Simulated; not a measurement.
## Electronic structure of C₃H₅Cl₂Ga (SMILES C=C[CH2][Ga]([Cl])[Cl]) in real space

The calculation's input:

```
crystal:
  periodic: [false, false, false]
  atoms:
    - symbol: C
      position_ang: [-1.074082, -0.836143, -1.319883]
    - symbol: C
      position_ang: [0.025263, -0.850279, -0.558546]
    - symbol: C
      position_ang: [0.093504, -0.425737, 0.871294]
    - symbol: Cl
      position_ang: [2.833754, 1.830665, 0.307591]
    - symbol: Cl
      position_ang: [-0.385241, 3.123984, 1.325999]
    - symbol: Ga
      position_ang: [0.811540, 1.400107, 0.882497]
    - symbol: H
      position_ang: [-1.039121, -1.140406, -2.368497]
    - symbol: H
      position_ang: [-2.046170, -0.528672, -0.920276]
    - symbol: H
      position_ang: [0.974106, -1.164001, -1.011776]
    - symbol: H
      position_ang: [0.768352, -1.063688, 1.462072]
    - symbol: H
      position_ang: [-0.896404, -0.402830, 1.350126]
basis:
  gaussian:
    orbitals: def2-SVPD
hamiltonian:
  xc: pbe0
output: {forces: true, orbitals: {seedname: orbitals}}
```

Launched as:

```sh
dft run input.yaml --threads 2 --pin off --max-ram 6090MiB --events-out events.jsonl --progress --plain --runs-dir runs
```

Geometry: PBE0-D4/def2-SVP.

Computed with an electronic-structure code, isolated molecule in a Gaussian basis; Kohn-Sham density functional theory, functional PBE0.

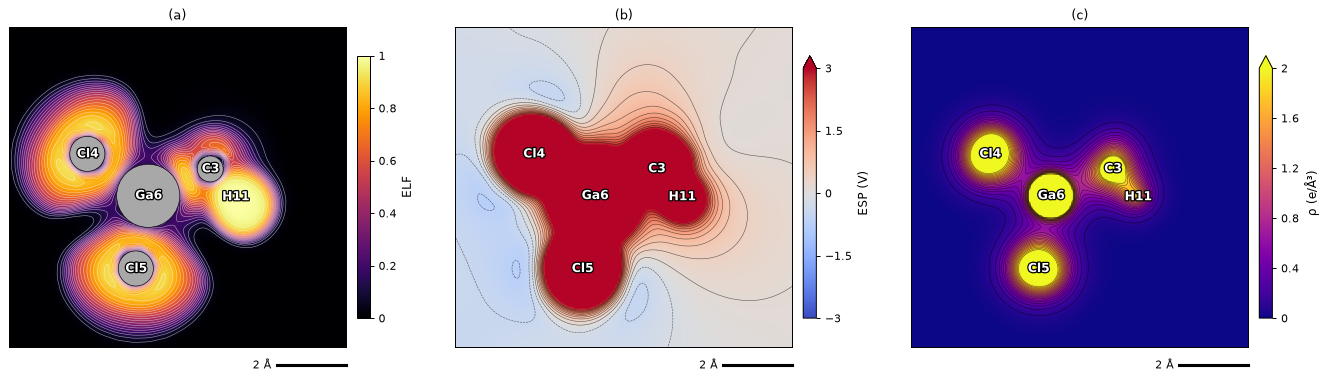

Figure 1. (a) electron localisation function; (b) molecular electrostatic potential; (c) total electron density on the plane of atoms C3, Ga6 and Cl4. Grey discs cover the atomic cores in the ELF map.

**Read the bonding off the picture.**

The section cuts through C, Cl, Ga and H sites.
C–Ga (1.96 Å): the density is about 0.8 e/Å³ at the midpoint; the ELF peaks at about 0.90 in the valence shell of C, 0.7 Å from its nucleus, and is about 0.60 at the midpoint.
Ga–Cl (2.14 Å): ρ at the midpoint is about 0.69 e/Å³; the ELF peaks at about 0.85 in the valence shell of Cl, 0.8 Å from its nucleus, and is about 0.55 at the midpoint.
C–H (1.10 Å): ρ is about 1.9 e/Å³ halfway; the ELF climbs to about 1 towards the hydrogen, as it does in any bond to H; an ordinary covalent bond to hydrogen.
The ELF also peaks beside Cl5 and Cl4, away from the bonds: lone-pair regions.
In this plane, outside the dense part of the molecule, the potential is most negative (−0.7 V) near Cl4.

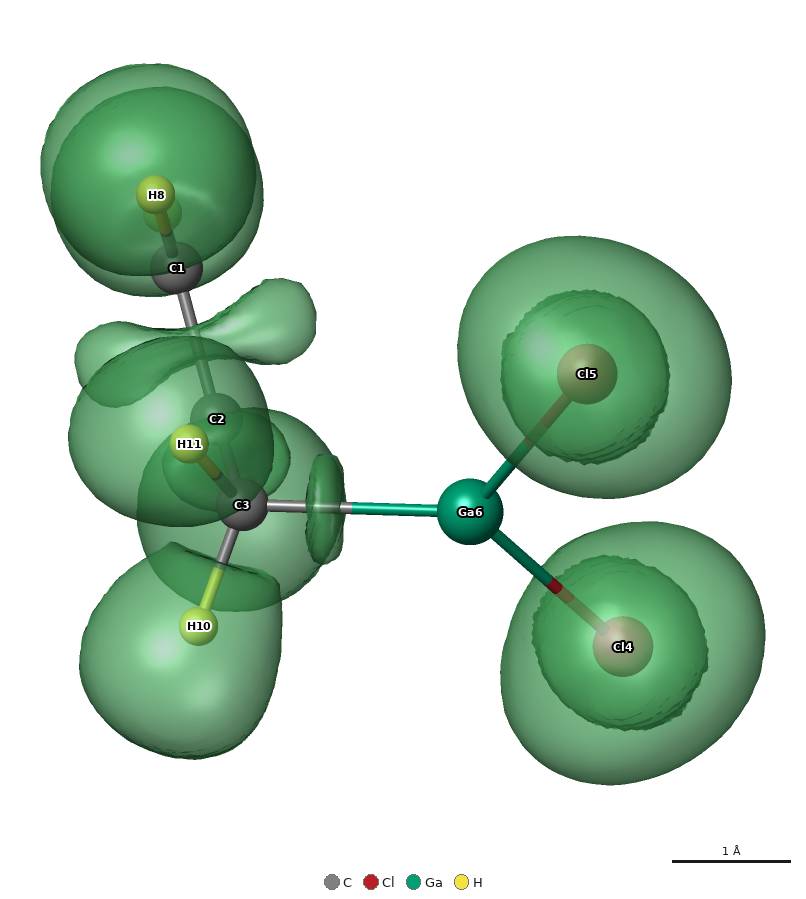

Figure 2. Isosurface of the electron localisation function at 0.8 (green), seen at an oblique angle. Core shells and regions of very low density are left out.

**Where are the electrons localised?**

The surface consists of two regions between bonded C–C atoms (shared pairs), five regions around hydrogen nuclei, one lobe of the valence shell of C pointing towards Ga (polar bonds) and two regions wrapped around Cl (the valence shell of each). Profiles from the grid: C–C (1.34 Å): the ELF peaks at about 0.95 between the atoms: a multiple bond.

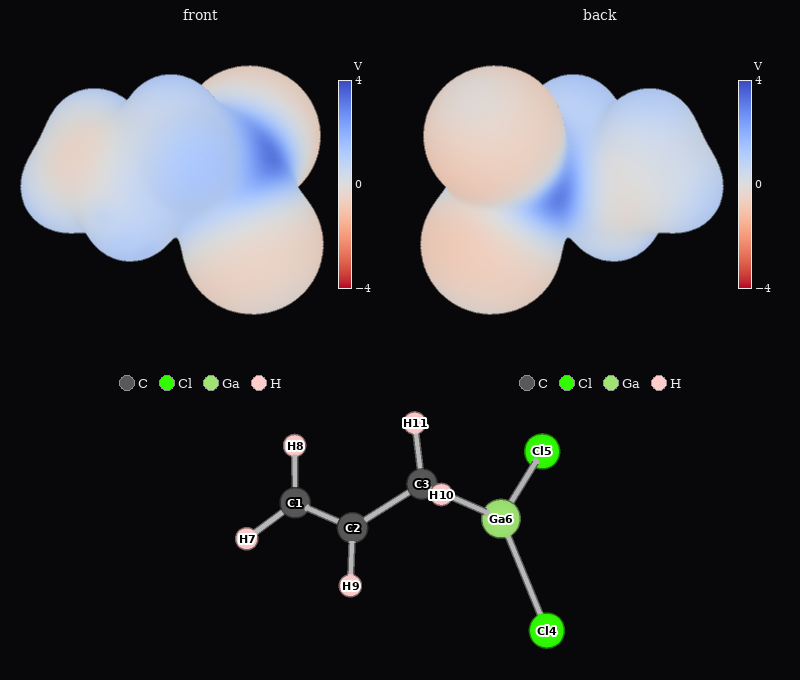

Figure 3. The electrostatic potential painted on the density surface at 0.002 e/bohr³, seen from the front and from behind; the colour scale runs from red (negative) to blue (positive). The bare structure is drawn below in the same view.

**Which sites attract a positive test charge, and which a negative one?**

A positive charge is drawn to the negative regions and a negative charge to the positive ones. The most negative region (about −0.7 V) lies over Cl4 and Cl5, the most positive (about +3.0 V) over Ga6.

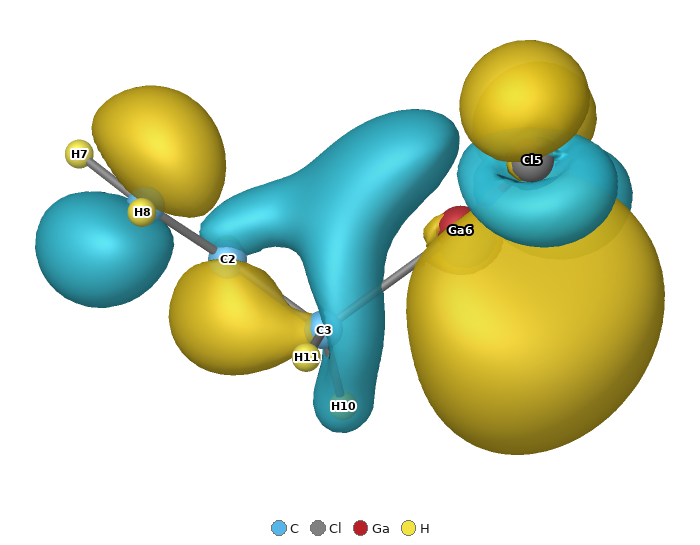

Figure 4. The LUMO at ±0.08 Å⁻³ᐟ² (yellow and cyan are the two phases), seen from one side.

**Describe this orbital and give its energy.**

It lies mainly on Ga6 (about 50 %), Cl5 (about 10 %), Cl4 (about 10 %), C1 (about 10 %) and C3 (about 5 %). Its energy is −1.54 eV.

Run time: the run behind this (11 atoms in its input) took 3.3 s of wall time on 2 threads of AMD EPYC 9R45 (Zen 5). The host was shared, and the program was a development build.
